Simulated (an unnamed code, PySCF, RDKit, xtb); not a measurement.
**Solving MgB2NH2Cl, step by step**

Given the formula MgB2NH2Cl and nothing else, which arrangement of the atoms is the most stable in the gas at 1000 K, and what are its properties?

The funnel: GFN2-xTB relaxations, single points with a density functional, relaxations at r2SCAN-D4/def2-SVP, harmonic vibrations, and a last energy at a higher level. All values are calculated.

7 further runs of the same task are left out: 7 set aside as unsound or not needed.

## Step 1: Drawing up candidates

A program enumerates the bonding patterns with one Lewis structure each (two rings at most, one unusual centre or charged pair), with their diastereomers. O–O, O–halogen and N–halogen bonds and N–N–N chains are not drawn. That gives 80 candidates, of which 1 could not be built in three dimensions.

c016 Cl/B=[N+]1/[BH2-][Mg]1; c018 B=[N][Mg][BH]Cl; c040 B=B[NH][Mg][Cl]; c053 Cl[BH2-][N+]1=[B][Mg]1; c065 [Cl][Mg][B]1BN1; c090 Cl[B]1B=[NH+][MgH-]1; c112 Cl[B]1[B]2[NH2+][Mg-]12; c164 B/B=[N]\[Mg][Cl]; c166 B=N[B]([MgH])Cl; c168 Cl/B=[N+]1\[BH2-][Mg]1; c183 [Cl][Mg-]1[B]2B[N@@H+]21; c200 B=[N+]1[BH][Mg-]1[Cl]; c203 [MgH2-][N+]1=BB1Cl; c236 B#[N+][MgH-][BH]Cl; c246 [BH2][Mg]/[N]=B/Cl; c251 ClB1[B@@H-]2[Mg][N@H+]12; c256 [Cl][Mg][N@@H+]1B=[BH-]1; c261 Cl[B]1B[NH][Mg]1; c264 [MgH][N@@H+]1B=[B-]1Cl; c268 B/B=[N]/[Mg][Cl]; c292 Cl[B@@-]12B[N@@H+]1[Mg]2; c295 ClB1[BH][Mg][NH]1; c299 ClB[N@]1[BH][Mg]1; c308 B#[N+][Mg-]([BH2])[Cl]; c318 B#[B-][NH2+][Mg][Cl]; c343 [MgH][N+]1=B[B@@H-]1Cl; c346 [MgH][BH]/N=B/Cl; c374 N=B[B]([MgH])Cl; c424 [MgH]/[N]=B\BCl; c425 Cl[B@-]12B[N@@H+]1[Mg]2; c431 [Cl][MgH-][N+]1=BB1; c446 [Cl][Mg-]1[BH]B=[NH+]1; c455 [NH2][Mg]/[B]=B\Cl; c471 [Cl][MgH-][NH+]1B=B1; c513 Cl[B]1[N@@H+]2[BH][Mg-]12; c514 B[N+]1=[B][Mg-]1[Cl]; c516 B/N=[B]\[Mg][Cl]; c535 N=B[BH][Mg][Cl]; c549 [MgH][NH]/B=B\Cl; c564 B=[N+]1[Mg][B@@H-]1Cl; and 39 more.

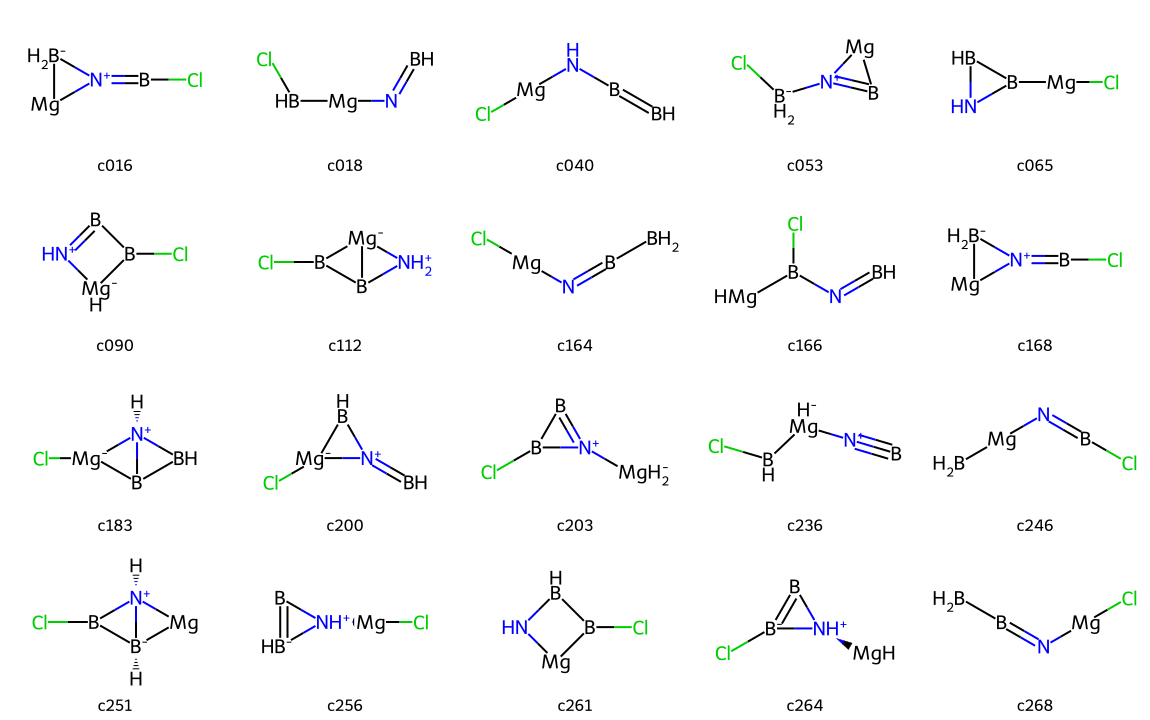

Structural formulas of the candidates (the first 20).

Candidates are built by distance geometry, with a force field where one applies, in up to four conformers (letters a to d). 6 starts with atoms placed at random are added, to find patterns that the rules miss.

## Step 2: Search with GFN2-xTB

All 95 starts are relaxed the same way. One of them, c826a (enumerated, embedded by distance geometry and UFF), in full:

File start.xyz:

```xyz
7
c826a
B      1.160710     1.619108     1.970377
B      2.400648     0.588743     1.573975
Cl     0.429604    -1.271800     2.759147
Mg    -0.173872     2.144655     2.493550
N     -2.056521     1.459852     3.137005
H     -1.904077     0.940844     4.038014
H     -2.341668     0.749133     2.433812
```

Launch:

```console
xtb start.xyz --gfn 2 --opt
```

Standard output, cut to the lines that bear on the results:

```text
* xtb version 6.7.1
[...]
          :  # basis functions                  34          :
[...]
          :  # electrons                        22          :
[...]
          :  Hamiltonian                  GFN2-xTB          :
[...]
          :  net charge                          0          :
          :  unpaired electrons                  0          :
[...]
   *** convergence criteria satisfied after 53 iterations ***
[...]
   *** GEOMETRY OPTIMIZATION CONVERGED AFTER 44 ITERATIONS ***
[...]
   *** convergence criteria satisfied after 3 iterations ***
[...]
         ::                     SUMMARY                     ::
         :::::::::::::::::::::::::::::::::::::::::::::::::::::
         :: total energy             -11.360030638124 Eh    ::
         :: gradient norm              0.000494165195 Eh/a0 ::
         :: HOMO-LUMO gap              0.759138538986 eV    ::
         ::.................................................::
         :: SCC energy               -11.455466616454 Eh    ::
         :: -> isotropic ES            0.089739509453 Eh    ::
         :: -> anisotropic ES          0.001145123793 Eh    ::
         :: -> anisotropic XC         -0.011412286787 Eh    ::
         :: -> dispersion             -0.003882886703 Eh    ::
         :: repulsion energy           0.095435978330 Eh    ::
         :: add. restraining           0.000000000000 Eh    ::
         :: total charge               0.000000000002 e     ::
         :::::::::::::::::::::::::::::::::::::::::::::::::::::
[...]
        11        2.0000           -0.3069025              -8.3512 (HOMO)
        12        0.0000           -0.2790047              -7.5921 (LUMO)
[...]
          | TOTAL ENERGY              -11.360030638124 Eh   |
          | GRADIENT NORM               0.000494165195 Eh/α |
          | HOMO-LUMO GAP               0.759138538986 eV   |
           -------------------------------------------------
[...]
```

## Step 3: What the search left

94 of the 95 relaxations converged; 38 ended on a minimum already found. 56 distinct structures remain, the lowest 22 here:

| label | start | SMILES after | spin | energy (kcal/mol) | note |
| --- | --- | --- | --- | --- | --- |
| c687a | drawn and random | [BH2][N][B][Mg][Cl] ‡ | singlet | 0.0 | bonds changed |
| c053b | drawn | [BH2][N][B][Mg][Cl] ‡ | singlet | 0.2 | bonds changed |
| c308a | drawn | [BH2][N][B][Mg][Cl] ‡ | singlet | 0.5 | bonds changed |
| c299b | drawn | [BH]1[N][BH][Cl][Mg]1 ‡ | singlet | 2.0 | bonds changed |
| c200a | drawn | B=N[BH][Mg][Cl] | singlet | 7.0 | bonds changed |
| c939a | drawn | [B]1[N][BH][Cl][MgH]1 ‡ | singlet | 10.7 | bonds changed |
| c564a | drawn | [B]1[N][BH][Cl][MgH]1 ‡ | singlet | 10.7 | bonds changed |
| c203a | drawn | [BH]1[B]2[Cl][MgH][N]12 ‡ | singlet | 11.9 | bonds changed |
| c618a | drawn | [BH2][N][B]1[Mg][Cl]1 ‡ | singlet | 13.8 | bonds changed |
| c168a | drawn | [Mg][BH2][N][B][Cl] ‡ | singlet | 17.3 | bonds changed |
| c166b | drawn | [BH][N][B]1[MgH][Cl]1 ‡ | singlet | 18.9 | bonds changed |
| c727a | drawn | [Cl][Mg][N]1BB1 | singlet | 19.4 |  |
| c016a | drawn | [B]1[Cl][Mg]2[BH2][N]12 ‡ | singlet | 19.8 | bonds changed |
| c738a | drawn | B=N[B]([MgH])Cl | singlet | 27.5 | bonds changed |
| c164a | drawn | B/B=[N]\[Mg][Cl] | singlet | 28.8 |  |
| c704a | drawn | [BH2][B][N][Mg][Cl] ‡ | singlet | 28.8 | bonds changed |
| c343a | drawn | [BH]1[Cl][MgH]2[N][B]12 ‡ | singlet | 30.8 | bonds changed |
| c183a | drawn | [Cl][Mg][B]1BN1 | singlet | 30.9 | bonds changed |
| c694a | drawn | [B]1[Cl][MgH]2[BH][N]12 ‡ | singlet | 32.7 | bonds changed |
| c781a | drawn | [NH][B][BH]1[Mg][Cl]1 ‡ | singlet | 33.8 | bonds changed |
| c346b | drawn | [N]1[BH]2[MgH]3[Cl][B]123 ‡ | singlet | 41.1 | bonds changed |
| c018a | drawn | [BH][N][Mg]1[BH][Cl]1 ‡ | singlet | 42.4 | bonds changed |

‡ marks the bonded skeleton alone, with all bonds drawn single: no Lewis structure was assigned that passes a check against the bond lengths.

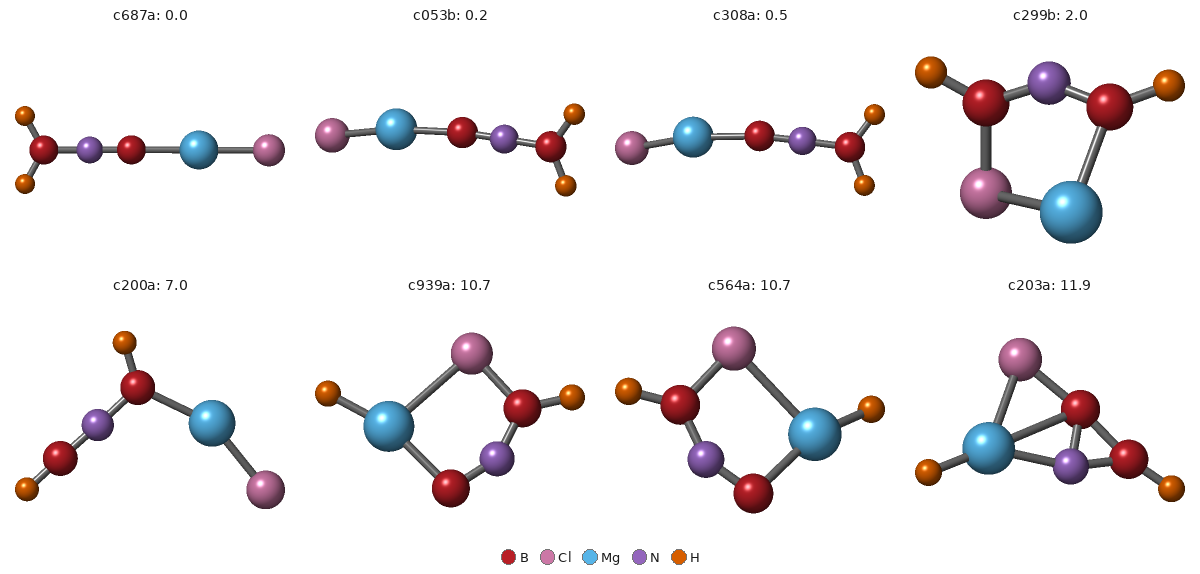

The 8 lowest minima that did not fall apart, with their GFN2-xTB energies in kcal/mol.

## Step 4: Second filter: single points

A choice of the minima (the low ones first, few conformers of a pattern, up to a cap) and the lowest that fell apart get a single point at r2SCAN-D4/def2-SVP on the tight-binding geometry, and one at HF/STO-3G for comparison. The lowest singlets are also tried as triplets at the same geometry (label ending in t). Within 30 kcal/mol but not screened, among others: c308a. The first, c687a:

File input.yaml:

```yaml
crystal:
  periodic: [false, false, false]
  atoms:
    - symbol: B
      position_ang: [0.403559, -0.278484, 2.801924]
    - symbol: B
      position_ang: [-0.549619, 1.315101, 0.917781]
    - symbol: Cl
      position_ang: [1.865371, -2.756349, 5.807378]
    - symbol: Mg
      position_ang: [1.126530, -1.500330, 4.270645]
    - symbol: "N"
      position_ang: [-0.048903, 0.473617, 1.901255]
    - symbol: H
      position_ang: [0.138036, 2.162958, 0.488330]
    - symbol: H
      position_ang: [-1.648232, 1.157192, 0.538181]
basis:
  gaussian: {orbitals: def2-SVP}
hamiltonian: {xc: {name: r2SCAN}, dispersion: d4}
scf: {lower_state_search: off}
```

Launch:

```console
dft run input.yaml --threads 1 --pin off --max-ram 2610MiB --events-out events.jsonl --progress --plain --runs-dir runs
```

Standard output, cut to the lines that bear on the results:

```text
Warning: RAYON_NUM_THREADS=1 ignored (pool sized by the plan → 1); use --threads N
Functional definition: r2SCAN
  name "r2SCAN"
[...]
970 factors; their error is unknown
[...]
mean field -20833.40499038 eV, -765.6135120074 hartree, gradient 4.1e-6 eV, S^2 0.000000; 0 other end points of the search recorded, 0 dependent functions left out
reference -20833.40500460 eV, -765.6135125300 hartree; 24, 24 occupied and 64, 64 virtual orbitals, 970 factors
Total energy: -20833.43713557 eV, -765.6146933211 hartree
Checks for a lower state left out: stability, starts, cluster_reference, orbital_swaps, neighbouring_geometries, increment
```

It took 6.6 s on 1 thread of AMD EPYC (Zen 3), shared host.

Relative energies in kcal/mol, each column from its lowest structure that stays in one piece:

| label | SMILES | spin | GFN2-xTB | HF/STO-3G | r2SCAN-D4/def2-SVP |
| --- | --- | --- | --- | --- | --- |
| c687a | [BH2][N][B][Mg][Cl] ‡ | singlet | 0.0 | 0.0 | 0.0 |
| c053b | [BH2][N][B][Mg][Cl] ‡ | singlet | 0.2 | 0.8 | 0.6 |
| c727a | [Cl][Mg][N]1BB1 | singlet | 19.4 | 8.2 | 10.3 |
| c704a | [BH2][B][N][Mg][Cl] ‡ | singlet | 28.8 | 15.4 | 13.6 |
| c164a | B/B=[N]\[Mg][Cl] | singlet | 28.8 | 16.3 | 14.4 |
| c200a | B=N[BH][Mg][Cl] | singlet | 7.0 | 23.9 | 15.7 |
| c299b | [BH]1[N][BH][Cl][Mg]1 ‡ | singlet | 2.0 | 90.4 | 30.4 |
| c203a | [BH]1[B]2[Cl][MgH][N]12 ‡ | singlet | 11.9 | 54.6 | 31.5 |
| c939a | [B]1[N][BH][Cl][MgH]1 ‡ | singlet | 10.7 | 80.4 | 36.3 |
| c564a | [B]1[N][BH][Cl][MgH]1 ‡ | singlet | 10.7 | 81.2 | 36.8 |
| c166b | [BH][N][B]1[MgH][Cl]1 ‡ | singlet | 18.9 | 84.1 | 41.0 |
| c168a | [Mg][BH2][N][B][Cl] ‡ | singlet | 17.3 | 98.4 | 41.8 |
| c738a | B=N[B]([MgH])Cl | singlet | 27.5 | 86.1 | 42.9 |
| c618a | [BH2][N][B]1[Mg][Cl]1 ‡ | singlet | 13.8 | 98.8 | 46.2 |
| c016a | [B]1[Cl][Mg]2[BH2][N]12 ‡ | singlet | 19.8 | 135.1 | 49.7 |
| c727at | [Cl][Mg][N]1BB1 | triplet | – | – | 67.8 |
| c687at | [BH2][N][B][Mg][Cl] ‡ | triplet | – | – | 79.0 |

‡ marks the bonded skeleton alone, with all bonds drawn single: no Lewis structure was assigned that passes a check against the bond lengths.

Measured from c687a, GFN2-xTB misplaces c618a by 32 kcal/mol against r2SCAN-D4/def2-SVP, so minima dropped on its energies alone could hide the lowest isomer.

## Step 5: Refinement at r2SCAN-D4/def2-SVP

6 candidates are relaxed at r2SCAN-D4/def2-SVP (chosen among the lowest in one piece). The first, c687a:

File input.yaml:

```yaml
crystal:
  periodic: [false, false, false]
  atoms:
    - {symbol: B, position_ang: [0.403559, -0.278484, 2.801924]}
    - {symbol: B, position_ang: [-0.549619, 1.315101, 0.917781]}
    - {symbol: Cl, position_ang: [1.865371, -2.756349, 5.807378]}
    - {symbol: Mg, position_ang: [1.126530, -1.500330, 4.270645]}
    - {symbol: "N", position_ang: [-0.048903, 0.473617, 1.901255]}
    - {symbol: H, position_ang: [0.138036, 2.162958, 0.488330]}
    - {symbol: H, position_ang: [-1.648232, 1.157192, 0.538181]}
basis:
  gaussian:
    orbitals: def2-SVP
magnetization:
  spin_polarized: false
  initial_magnetization: 0
hamiltonian:
  xc: {name: r2SCAN}
  dispersion: d4
scf:
  lower_state_search: "off"
relax:
  f_tol: 0.003
```

Launch:

```console
dft run input.yaml --threads 1 --pin off --max-ram 2610MiB --events-out events.jsonl --progress --plain --runs-dir runs
```

Standard output, cut to the lines that bear on the results:

```text
Warning: RAYON_NUM_THREADS=1 ignored (pool sized by the plan → 1); use --threads N
[...]
[... 2 set-up lines as earlier in the session ...]
[...]
970 factors; their error is unknown
[...]
mean field -20833.40499034 eV, -765.6135120060 hartree, gradient 9.6e-7 eV, S^2 0.000000; 0 other end points of the search recorded, 0 dependent functions left out
[...]
reference -20833.40500456 eV, -765.6135125286 hartree; 24, 24 occupied and 64, 64 virtual orbitals, 970 factors
[...]
Atom 3 at     1.165930    -1.570896     4.367357 Å, force    -0.000008    -0.000163     0.000039 eV/Å
Atom 4 at    -0.071347     0.510508     1.874432 Å, force     0.001321     0.001169     0.001063 eV/Å
Atom 5 at     0.129097     2.227623     0.412959 Å, force     0.000124    -0.000585    -0.000112 eV/Å
Atom 6 at    -1.700121     1.200249     0.461659 Å, force     0.000591    -0.000288    -0.000155 eV/Å
Dipole moment:     0.022659    -0.037722     0.044920 e Å
Checks for a lower state left out: stability, starts, cluster_reference, orbital_swaps, neighbouring_geometries, increment
```

Run time: 63 s. Hardware: 1 thread of AMD EPYC (Zen 3), shared host.

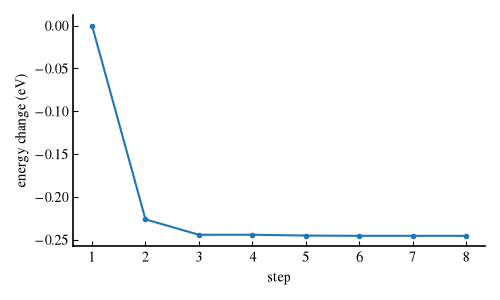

Energy along the run, all evaluated steps.

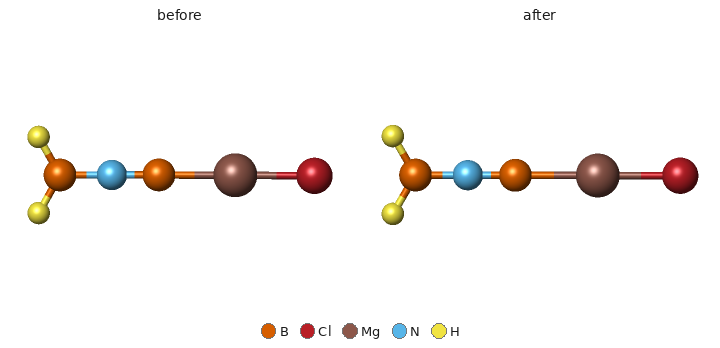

Before and after, at one scale.

After the run. Bond lengths: B1–Mg4 2.203 Å, Cl3–Mg4 2.205 Å, B1–N5 1.273 Å, B2–N5 1.398 Å, B2–H6 1.213 Å, B2–H7 1.213 Å. Angles: B1–Mg4–Cl3 180.0°, Mg4–B1–N5 180.0°, B1–N5–B2 179.9°, N5–B2–H6 120.1°, N5–B2–H7 120.1°, H6–B2–H7 119.8°.

## Step 6: After refinement

| label | spin | r2SCAN-D4/def2-SVP (kcal/mol) | r2SCAN-D4/def2-SVP, relaxed (kcal/mol) | time | note |
| --- | --- | --- | --- | --- | --- |
| c687a | singlet | 0.0 | 0.0 | 63 s |  |
| c053b | singlet | 0.6 | 0.0 | 82 s | same minimum as c687a |
| c727a | singlet | 10.3 | 3.1 | 1.7 min |  |
| c164a | singlet | 14.4 | 10.4 | 98 s | same minimum as c704a |
| c704a | singlet | 13.6 | 10.4 | 93 s |  |
| c200a | singlet | 15.7 | 13.5 | 2.2 min |  |

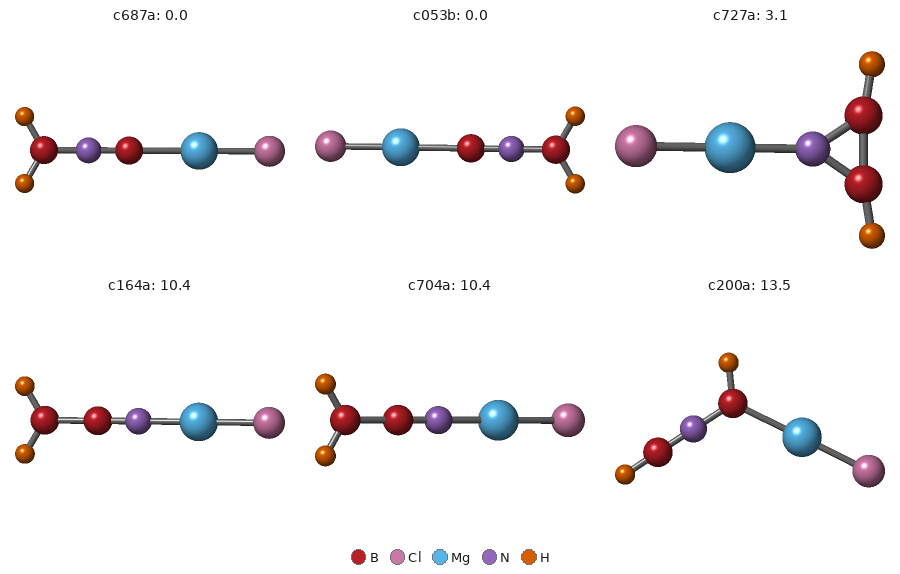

The relaxed structures, with energies at r2SCAN-D4/def2-SVP in kcal/mol.

## Step 7: Harmonic analysis of the finalists

The lowest few in one piece go on as finalists (c200a drops out). Harmonic vibrations at r2SCAN-D4/def2-SVP test each finalist and give the zero-point energy and the thermal terms. The first, c687a:

File input.yaml:

```yaml
crystal:
  periodic: [false, false, false]
  atoms:
    - {symbol: B, position_ang: [0.381970, -0.251686, 2.787139]}
    - {symbol: B, position_ang: [-0.569024, 1.349136, 0.872776]}
    - {symbol: Cl, position_ang: [1.950237, -2.891229, 5.949172]}
    - {symbol: Mg, position_ang: [1.165930, -1.570896, 4.367357]}
    - {symbol: "N", position_ang: [-0.071347, 0.510508, 1.874432]}
    - {symbol: H, position_ang: [0.129097, 2.227623, 0.412959]}
    - {symbol: H, position_ang: [-1.700121, 1.200249, 0.461659]}
basis:
  gaussian:
    orbitals: def2-SVP
hamiltonian:
  xc: {name: r2SCAN}
  dispersion: d4
scf:
  lower_state_search: off
phonons: {}
```

Launch:

```console
dft run input.yaml --threads 1 --pin off --max-ram 2610MiB --events-out events.jsonl --progress --plain --runs-dir runs
```

Standard output, cut to the lines that bear on the results:

```text
Warning: RAYON_NUM_THREADS=1 ignored (pool sized by the plan → 1); use --threads N
[... 2 set-up lines as earlier in the session ...]
[...]
970 factors; their error is unknown
[...]
mean field -20833.65173952 eV, -765.6225798712 hartree, gradient 1.1e-6 eV, S^2 0.000000; 0 other end points of the search recorded, 0 dependent functions left out
[...]
reference -20833.65175366 eV, -765.6225803907 hartree; 24, 24 occupied and 64, 64 virtual orbitals, 970 factors
[...]
Atom 5 at     0.129097     2.227623     0.412959 Å, force     0.000130    -0.000575    -0.000116 eV/Å
Atom 6 at    -1.700121     1.200249     0.461659 Å, force     0.000596    -0.000288    -0.000151 eV/Å
Dipole moment:     0.022660    -0.037723     0.044920 e Å
Vibrations: 61.91 62.86 154.41 159.55 272.29 333.38 336.53 558.09 935.04 1015.81 1067.23 1259.52 1955.57 2529.76 2610.79 cm⁻¹, zero-point energy 0.825286 eV
Checks for a lower state left out: stability, starts, cluster_reference, orbital_swaps, neighbouring_geometries, increment
```

It took 4.7 min on 1 thread of AMD EPYC (Zen 3), shared host.

## Step 8: Thermal terms of the finalists

At 1000 K and 1 atm, ideal gas, rigid rotor and harmonic oscillator:

| label | SMILES | spin | point group | lowest mode (cm⁻¹) | zero-point (kcal/mol) | G − E (kcal/mol) |
| --- | --- | --- | --- | --- | --- | --- |
| c687a | [BH2][N][B][Mg][Cl] ‡ | singlet | C2v | 62 | 19.0 | -71.8 |
| c727a | [Cl][Mg][N]1BB1 | singlet | C2v | 55 | 19.3 | -70.1 |
| c704a | [BH2][B][N][Mg][Cl] ‡ | singlet | C2v | 49 | 18.4 | -73.4 |

‡ marks the bonded skeleton alone, with all bonds drawn single: no Lewis structure was assigned that passes a check against the bond lengths.

## Step 9: Energies at the top level

Each finalist gets a single point at CCSD(T)/def2-SVP + MP2/def2-TZVPP - MP2/def2-SVP.

c687a, CCSD(T)/def2-SVP:

File input.yaml:

```yaml
basis:
  gaussian: {orbitals: def2-SVP}
crystal:
  periodic: [false, false, false]
  atoms:
    - symbol: B
      position_ang: [0.381970, -0.251686, 2.787139]
    - symbol: B
      position_ang: [-0.569024, 1.349136, 0.872776]
    - symbol: Cl
      position_ang: [1.950237, -2.891229, 5.949172]
    - symbol: Mg
      position_ang: [1.165930, -1.570896, 4.367357]
    - symbol: N
      position_ang: [-0.071347, 0.510508, 1.874432]
    - symbol: H
      position_ang: [0.129097, 2.227623, 0.412959]
    - symbol: H
      position_ang: [-1.700121, 1.200249, 0.461659]
correlation: {method: ccsd_t, frozen_orbitals: {H: 0, "N": 1, Cl: 5, B: 1, Mg: 1}}
```

Launch:

```console
dft run input.yaml --threads 1 --pin off --max-ram 2610MiB --events-out events.jsonl --progress --plain --runs-dir runs
```

Standard output, cut to the lines that bear on the results:

```text
Warning: RAYON_NUM_THREADS=1 ignored (pool sized by the plan → 1); use --threads N
Functional definition: HF
  name "HF"
[...]
839 factors; integrals over basis functions are off by at most 8.8e-4 eV
[...]
mean field -20787.26263658 eV, -763.9178117815 hartree, gradient 2.4e-6 eV, S^2 0.000000; 0 other end points of the search recorded, 0 dependent functions left out
9 core orbitals not correlated: weight in the atoms' cores, before any rotation towards them, 1.000 or more for the frozen orbitals, at most 0.000 for the correlated occupied ones
reference -20787.26263658 eV, -763.9178117815 hartree; 15, 15 occupied and 64, 64 virtual orbitals, 839 factors
second order -13.03512227 eV of doubles, -0.00000000 eV of singles
cycle   1  -13.54260767 eV  change   -5.1e-1 eV  update   1.0e-1
[...]
cycle  10  -14.03720261 eV  change    2.0e-5 eV  update   1.7e-5
perturbative correction -0.48003187 eV, -0.0176408458 hartree
Total energy: -20801.77987105 eV, -764.4513103084 hartree
```

It took 19 s on 1 thread of AMD EPYC (Zen 3), shared host.

[end of part 1 of 2]
